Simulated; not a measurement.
**CaBe2AsP (built on the sites of a database entry of CaBe2P2): phonon inputs changed**

Wanted: the effect of changed and faulty phonon settings on CaBe2AsP (built on the sites of a database entry of CaBe2P2).

Method: DFT r2SCAN, scalar-relativistic, plane waves, PAW.

The structure was built from a prototype and need not be the compound's stable phase.

**1. Starting point**

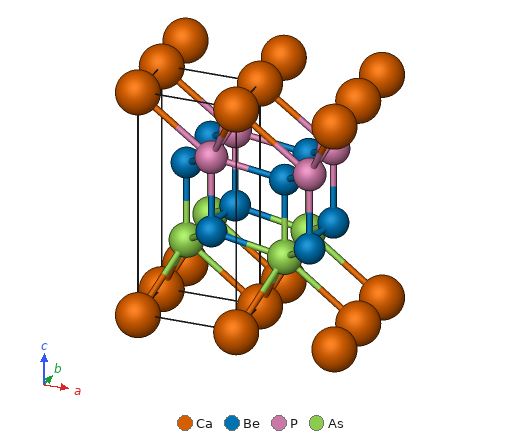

The starting structure, seen slightly off an axis (calcium orange, beryllium blue, phosphorus pink, arsenic green). 2×2×1 cells are drawn. Bonds to atoms that aren't drawn are left out. Some periodic images of atoms are drawn too.

**2. Linear response at the zone centre**

The cell comes from relaxations at this level that are not shown. The zone centre comes first: it holds the modes that light can see, as far as symmetry allows. The response to a homogeneous field gives the Born charges and the dielectric tensor.

input.yaml

```yaml
crystal:
  lattice:
    - [3.807956007, 2.8985e-06, 0.0]
    - [-1.9039805136, 3.2977851893, 0.0]
    - [0.0, 0.0, 6.695054591]
  atoms:
    - { symbol: Ca, position: [0.0, 0.0, -0.0058031226] }
    - { symbol: Be, position: [0.6666666667, 0.3333333333, 0.3824061131] }
    - { symbol: Be, position: [0.3333333333, 0.6666666667, 0.6273114976] }
    - { symbol: P, position: [0.6666666667, 0.3333333333, 0.7156739939] }
    - { symbol: As, position: [0.3333333333, 0.6666666667, 0.2804115179] }
kpoints:
  mp_grid: { grid: [9, 9, 4] }
hamiltonian:
  xc: r2scan
scf:
  occupations: { method: fixed }
output:
  eigenvalues: true
phonons:
  method: dfpt
  dielectric: true
  rigid_motions: translations
```

Run with:

```bash
$ dft run input.yaml --threads 8 --pin off --max-ram 14336MiB --backend cpu --events-out ev --progress --plain --runs-dir out
```

Numbers of over 12 decimals in the logs are rounded to 6 here.

Log:

```text
Engine: dft, aarch64-unknown-linux-gnu
Pseudopotentials: kind: paw
Pseudopotential: Ca, paw, valence charge 10, recommended cutoff 500 eV (meta_gga), Ca.paw
Pseudopotential: Be, paw, valence charge 2, recommended cutoff 500 eV (meta_gga), Be.paw
Pseudopotential: P, paw, valence charge 5, recommended cutoff 500 eV (meta_gga), P.paw
Pseudopotential: As, paw, valence charge 15, recommended cutoff 500 eV (meta_gga), As.paw
Functional definition: r2SCAN
  parameter k0 = 0.174
  parameter k1 = 0.065
  parameter a1 = 4.9479
  exchange = r2scan_x(k0 = k0, k1 = k1, a1 = a1)
  correlation = r2scan_c
Crystal: 5 atoms, lattice volume = 84.075 Å³
Basis set: ecut = 500 eV, 2071 PW (Γ), exchange–correlation on 180×180×300 points (216 copies of the dense FFT grid, shifted against one another)
Bands: 22, of which v1, the nominal top of the filled ones, is band 17 counted from 1 (16 counted from 0)
Symmetry: 6 space group operations
k-points: 95 of 324 (irreducible under 2 space group operations, time reversal used)
Non-local potential: Ca, projectors of the file, l = 0: 3, l = 1: 2, l = 2: 2
Non-local potential: Be, projectors of the file, l = 0: 2, l = 1: 2, l = 2: 1
Non-local potential: P, projectors of the file, l = 0: 2, l = 1: 2, l = 2: 2
Non-local potential: As, projectors of the file, l = 0: 2, l = 1: 2, l = 2: 3, l = 3: 1
PAW form: soft (Blöchl's): semilocal exchange-correlation on the pseudo side does not see the compensation charge
PAW frozen core: Ca, regenerated for the run's functional (the file was generated under x = pbe(κ = 0.804, μ = 0.219515), c = pbe(β = 0.066725))
PAW frozen core: Be, regenerated for the run's functional (the file was generated under x = pbe(κ = 0.804, μ = 0.219515), c = pbe(β = 0.066725))
PAW frozen core: P, regenerated for the run's functional (the file was generated under x = pbe(κ = 0.804, μ = 0.219515), c = pbe(β = 0.066725))
PAW frozen core: As, regenerated for the run's functional (the file was generated under x = pbe(κ = 0.804, μ = 0.219515), c = pbe(β = 0.066725))
PAW one-centre angular grid: Ca, 302 points (default); XC on 160 Gauss nodes
PAW one-centre angular grid: Be, 302 points (default); XC on 255 of its mesh's 2635 points in the sphere
PAW one-centre angular grid: P, 302 points (default); XC on 160 Gauss nodes
PAW one-centre angular grid: As, 590 points (default); XC on 160 Gauss nodes
Initial density: superposition of atomic densities (neutral atoms: chi_scale 0, normalization atom), corrected by the library's trained network
Initial wavefunctions: pseudopotential atomic-orbital guess
Functional: x = r2scan, c = r2scan; τ floored in thin density (d = 2e-4 eV/Å³)
SCF iter   1: F=—  HF=-7635.988359 eV  |F-HF|=—  |Δ(HF+E_count)|=         —  Δρ=5.66e-3  dr2=4.77e-2  dr2_τ=4.79e-2  ethr=1.77e-3  ⟨swp⟩=5.2  Hψ=9083  notcnv=0  defer=263
preconditioner: auto → Resta (q_TF=auto, 2.346 Å⁻¹)  ε∞=4.3  [insulator: Δε(μ)=0.999 eV  Ē_g=8.875 eV  n_scr=22 (ndim 8)  ℏωp=16.2 eV  f_vac=0.001  ε∞_Penn≈4.3]
SCF iter   2: F=—  HF=-7636.115063 eV  |F-HF|=—  |Δ(HF+E_count)|=   1.27e-1  Δρ=3.23e-3  dr2=1.41e-2  dr2_τ=1.56e-4  ethr=1.40e-4  ⟨swp⟩=3.8  Hψ=5423  notcnv=0  defer=281
SCF iter   3: F=—  HF=-7636.113054 eV  |F-HF|=—  |Δ(HF+E_count)|=   2.01e-3  Δρ=1.03e-3  dr2=1.10e-3  dr2_τ=5.14e-5  ethr=4.15e-5  ⟨swp⟩=4.3  Hψ=4068  notcnv=0  defer=283
SCF iter   4: F=—  HF=-7636.112971 eV  |F-HF|=—  |Δ(HF+E_count)|=   8.33e-5  Δρ=3.51e-4  dr2=8.19e-5  dr2_τ=7.45e-6  ethr=3.22e-6  ⟨swp⟩=2.1  Hψ=3720  notcnv=0  defer=283
SCF iter   5: F=—  HF=-7636.112998 eV  |F-HF|=—  |Δ(HF+E_count)|=   2.72e-5  Δρ=9.33e-5  dr2=9.52e-6  dr2_τ=2.61e-7  ethr=2.41e-7  ⟨swp⟩=2.5  Hψ=3076  notcnv=0  defer=281
SCF iter   6: F=—  HF=-7636.113001 eV  |F-HF|=—  |Δ(HF+E_count)|=   2.67e-6  Δρ=1.82e-5  dr2=7.29e-7  dr2_τ=1.68e-8  ethr=2.80e-8  ⟨swp⟩=2.0  Hψ=2755  notcnv=0  defer=278
SCF iter   7: F=—  HF=-7636.113001 eV  |F-HF|=—  |Δ(HF+E_count)|=   8.57e-8  Δρ=6.37e-6  dr2=3.53e-8  dr2_τ=9.13e-10  ethr=2.14e-9  ⟨swp⟩=2.0  Hψ=3610  notcnv=0  defer=273
SCF iter   8: F=—  HF=-7636.113001 eV  |F-HF|=—  |Δ(HF+E_count)|=   1.58e-8  Δρ=1.05e-6  dr2=1.24e-9  dr2_τ=4.61e-11  ethr=1.04e-10  ⟨swp⟩=2.0  Hψ=2787  notcnv=0  defer=273
SCF iter   9: F=-7636.113001 eV  HF=-7636.113001 eV  |F-HF|=1.09e-11  |Δ(HF+E_count)|=  5.70e-10  Δρ=1.78e-7  dr2=3.10e-11  dr2_τ=1.86e-12  ethr=1.00e-12  ⟨swp⟩=16.3  Hψ=20927  notcnv=0
SCF 1 converged in 9 iterations: F = -7636.113001 eV  dr2 = 3.10e-11
  greatest PAW one-centre occupation: 0.999 electrons in one spin orbital (limit 2), on the As atom at site 4 (counted from 0), in its partial waves of l = 2
NSCF: frozen V_eff on 4 k-points
DFPT response loops at Γ: preconditioner auto → Resta (q_TF=auto, 2.346 Å⁻¹)  ε∞=8.0 (no band partly filled); β = 1.00, the filter's whole step (`scf.mixing.beta` (0.50) is not read by the response loops at its default; to damp them type it under 1.00, their step now; it binds the ground state too); Broyden in place of MSR1
── the response to a field inside a basis, on 12×12×6 k-points: an SCF that follows is theirs, and a resumed run solves both again ──
Bands: 18, of which v1, the nominal top of the filled ones, is band 17 counted from 1 (16 counted from 0)
k-points: 234 of 864 (irreducible under 2 space group operations, time reversal used)
Initial density: handed on by an earlier stage of this run
Initial wavefunctions: pseudopotential atomic-orbital guess (no wavefunctions were taken with the density)
Eigensolver: Dense (234 Hₖ)
SCF iter   1: F=—  HF=-7636.102038 eV  |F-HF|=—  |Δ(HF+E_count)|=         —  Δρ=1.48e-4  dr2=4.48e-6  dr2_τ=4.98e-6  ethr=1.00e-1
preconditioner: auto → Resta (q_TF=auto, 2.346 Å⁻¹)  ε∞=6.0  [insulator: Δε(μ)=0.983 eV  Ē_g=7.258 eV  n_scr=22 (ndim 8)  ℏωp=16.2 eV  f_vac=0.000  ε∞_Penn≈6.0]
SCF iter   2: F=—  HF=-7636.102046 eV  |F-HF|=—  |Δ(HF+E_count)|=   8.27e-6  Δρ=8.07e-5  dr2=1.31e-6  dr2_τ=1.15e-6  ethr=1.32e-8
SCF iter   3: F=-7636.102048 eV  HF=-7636.102048 eV  |F-HF|=2.60e-9  |Δ(HF+E_count)|=   2.49e-6  Δρ=1.00e-5  dr2=7.93e-8  dr2_τ=8.74e-9  ethr=3.85e-9
SCF 1 converged in 3 iterations: F = -7636.102048 eV  dr2 = 7.93e-8
DFPT response loops at Γ: preconditioner auto → Resta (q_TF=auto, 2.346 Å⁻¹)  ε∞=7.8 (no band partly filled); β = 1.00, the filter's whole step (`scf.mixing.beta` (0.50) is not read by the response loops at its default; to damp them type it under 1.00, their step now; it binds the ground state too); Broyden in place of MSR1
WARN: field response: ε∞ stands inside a basis, on 12×12×6 points; the force constants stand on the 9×9×4 k-mesh, whose period is 9.61 times the interband length at k = (0.0000, 0.0000, 0.0000), direct gap 1.680 eV, under 14: take them and everything formed from them as unconverged, and compare with a denser kpoints.mp_grid
SCF converged after 9 iterations
Free energy (F): -7636.113001 eV
Harris-Foulkes:  -7636.113001 eV  (|F-HF|=1.09e-11)
Internal energy: -7636.113001 eV  (E = F + TS)
E sigma→0 (E₀):  -7636.113001 eV
Fermi energy:    8.319540 eV
--- Per-component energies (eV) ---
  E_band       = -377.876118
  E_kinetic    = 493.057577
  E_local      = -3003.087562  (includes V_loc(G=0)·N_el)
  E_nonlocal   = -565.418174
  E_hartree    = 1459.331305
  E_xc         = -308.738896
  E_vxc        = -389.672611  (∫ρ·V_xc dr)
  E_paw        = -3409.226820  (= ΣΔE_a)
  E_vpaw       = 148.005831  (= ΣTr[D̂ρ^β])
  E_aug_tail   = -0.000011  (compensation charges beyond the density's cutoff)
  E_vtau       = 20.576266  (kinetic-family band-sum trace: ∫τ·v_τ [+ j·A + Jᵃ·Aᵃ] dr)
  E_ewald      = -2300.237450
  E_core_change = -1.792969  (= ΣΔE_core)
  E_smearing   = -0.000000  (= −TS)
  E_closure    = -0.000000  (closes the sum)
  Σ components = -7636.113001   (vs F -7636.113001, Δ=0.00e0)
--- Band table (eV; the first three rows and the last of 95) ---
  k-point 0: bands = [... 13 lower, 6.4356, 7.8536, 8.3195, 8.3195, 9.9994, 11.1612, 11.1612, 11.1897, ... 1 higher]
  k-point 1: bands = [... 13 lower, 6.5471, 6.6686, 8.0002, 8.0002, 10.4563, 11.2998, 11.2998, 11.4510, ... 1 higher]
  k-point 2: bands = [... 13 lower, 6.7037, 6.7037, 7.6758, 7.6758, 10.5798, 11.1894, 11.1894, 11.6715, ... 1 higher]
  k-point 94: bands = [... 13 lower, 4.4520, 5.1365, 5.7538, 6.4794, 10.5353, 10.7171, 12.4945, 12.7314, ... 1 higher]
--- Phonons (Γ-DFPT): 10 representative perturbations + reference, on 95 of 324 k-points (Σ response iterations 72) ---
  k mesh reduced under 2 symmetry operations, with k and −k counted as one. Each operation leaves every solved perturbation unchanged. A smaller set is not considered because the functional reads the kinetic-energy density
  ASR residual: 2.182e-4 → 0.000e0 eV/Å²; symmetrization residual: 8.850e-5 eV/Å²
  ASR residual per site (eV/Å²): 6.77e-5 1.08e-4 2.18e-4 6.63e-5 1.44e-4
  Γ frequencies (cm⁻¹): 0.00 0.00 0.00 120.14 120.14 194.60 194.60 228.38 291.39 405.17 435.41 435.41 451.22 451.22 505.64
  ε∞ (high-frequency dielectric tensor):
        8.669792     0.000000    -0.000000
        0.000000     8.669792     0.000000
       -0.000000     0.000000     9.209804
  ε⁰ (static dielectric tensor: ions relaxed, cell fixed):
       13.284692     0.000000    -0.000000
        0.000000    13.284692     0.000000
       -0.000000     0.000000    16.648771
  ε⁰ − ε∞ (ionic part):
        4.614901     0.000000    -0.000000
        0.000000     4.614901     0.000000
       -0.000000     0.000000     7.438967
  softest optical mode at Γ: 120.14 cm⁻¹; the repairs (sum rule, projections) moved no ω² at Γ by more than (6.83 cm⁻¹)²
  Born effective charges Z* (e; rows j = field, columns β = displacement):
    site 0:
         2.12044    0.00000   -0.00000
         0.00000    2.12044    0.00000
        -0.00000    0.00000    3.39544
    site 1:
         1.44960    0.00000    0.00000
         0.00000    1.44960    0.00000
         0.00000    0.00000    1.24863
    site 2:
         1.57721    0.00000    0.00000
         0.00000    1.57721    0.00000
         0.00000    0.00000    1.40242
    site 3:
        -2.66270   -0.00000    0.00000
        -0.00000   -2.66270   -0.00000
         0.00000   -0.00000   -3.13003
    site 4:
        -2.48455   -0.00000   -0.00000
        -0.00000   -2.48455   -0.00000
        -0.00000   -0.00000   -2.91646
  Z* charge neutrality: 3.894e-3 e pre-enforcement
  solved inside a basis spanned on kpoints, on 12×12×6 k-points, its susceptibility summed on 16×16×8: ε∞ is read to err by 3.2e-2, Z* by 2.2e-2 e (field_mesh: kpoints solves on kpoints); Z* is corrected for what the basis lacks
  optical modes at Γ without the LO–TO term, one row a degenerate level:
      ω (cm⁻¹)  modes    IR ((D/Å)²/amu)
        120.14      2             0.1499
        194.60      2             6.0212
        228.38      1            10.1842
        291.39      1             4.8015
        405.17      1             0.0001
        435.41      2            36.8621
        451.22      2             0.0018
        505.64      1            10.5934
  optical modes at Γ + LO–TO along q̂ = [1.0000, 0.0000, 0.0000]:
      ω (cm⁻¹)  modes    IR ((D/Å)²/amu)
        120.14      1             0.0750
        120.68      1             0.0263
        194.60      1             3.0106
        210.54      1             1.5971
        228.38      1            10.1842
        291.39      1             4.8015
        405.17      1             0.0001
        435.41      1            18.4311
[...]
optical modes at Γ + LO–TO along q̂ = [0.0000, 1.0000, 0.0000]:
      ω (cm⁻¹)  modes    IR ((D/Å)²/amu)
[...]
451.22      1             0.0001
        451.22      1             0.0009
        495.94      1            19.8940
        505.64      1            10.5934
  optical modes at Γ + LO–TO along q̂ = [0.0000, 0.0000, 1.0000]:
      ω (cm⁻¹)  modes    IR ((D/Å)²/amu)
        120.14      2             0.1499
        194.60      2             6.0212
        258.81      1             2.1401
        323.88      1             8.1642
        405.17      1             0.0002
        435.41      2            36.8621
        451.22      2             0.0018
        539.74      1            15.2747
```

Run time: 4.1 min. Hardware: 8 threads of Arm Neoverse V1, shared host; peak memory 3.3 GiB; 31 min of CPU time.

This step gave:

```
gap on the k-mesh                                       : 0.9416 eV
volume per atom                                         : 16.82 Å³
sum-rule residual before enforcement                    : 2.18e-4 eV/Å²
miss of the charge sum rule                             : 0.003894 e
estimated error of the dielectric tensor                : 0.03215
estimated error of the Born charges                     : 0.02152 e
point group                                             : 3m
highest optical mode at the zone centre (no LO-TO term) : 505.6 cm⁻¹
lowest optical zone-centre mode                         : 120.1 cm⁻¹
mean high-frequency dielectric constant                 : 8.850
largest Born charge (third of the trace)                : -2.818 e
mean static dielectric constant                         : 14.41
top of the zone-centre spectrum with the field          : 539.7 cm⁻¹
```

Without the LO-TO term. Patterns of degenerate modes are one choice out of their space. Modes at Γ, with each element's share of the kinetic energy:

```csv
mode,frequency (cm⁻¹),symmetry,Ca %,Be %,P %,As %
1,0.0,acoustic,24,11,19,46
2,0.0,acoustic,24,11,19,46
3,0.0,acoustic,24,11,19,46
4,120.1,E,8,15,37,41
5,120.1,E,8,15,37,41
6,194.6,E,68,8,20,4
7,194.6,E,68,8,20,4
8,228.4,A1,60,1,0,39
9,291.4,A1,12,9,68,12
10,405.2,A1,1,94,4,2
11,435.4,E,0,80,15,4
12,435.4,E,0,80,15,4
13,451.2,E,0,86,8,6
14,451.2,E,0,86,8,6
15,505.6,A1,4,86,9,1
```

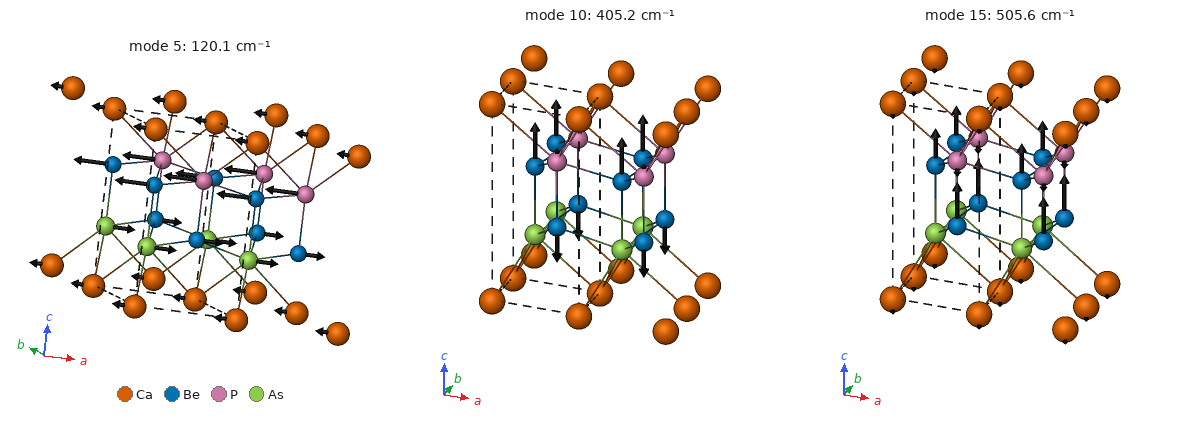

Displacement patterns of modes 5, 10 and 15 at Γ; arrows are exaggerated. Bonds to atoms that aren't drawn are left out. 2×2×1 cells are drawn. Some periodic images of atoms are drawn too.

Before it was imposed, the acoustic sum rule was missed by 2.2e-4 eV/Å² and the charge sum rule by 0.0039 e. Small misses are needed for a sound result but don't prove that mesh and cutoff are converged. The lowest optical mode is real, 120 cm⁻¹.

The log warns of the k mesh: “the force constants stand on the 9×9×4 k-mesh, whose period is 9.61 times the interband length at k = (0.0000, 0.0000, 0.0000), direct gap 1.680 eV, under 14: take them and everything formed from them as unconverged”.

(Continued in part 2 of 2.)

[Logs are printed without paths, hosts, clocks, repeated set-up lines and the standing remarks that a program may print on its own settings, such as how far it seeks lower states.]

[Hosts, paths, dates, database ids (printed as entryN), source tags and the programs' standing remarks are cut or masked in the printed files.]
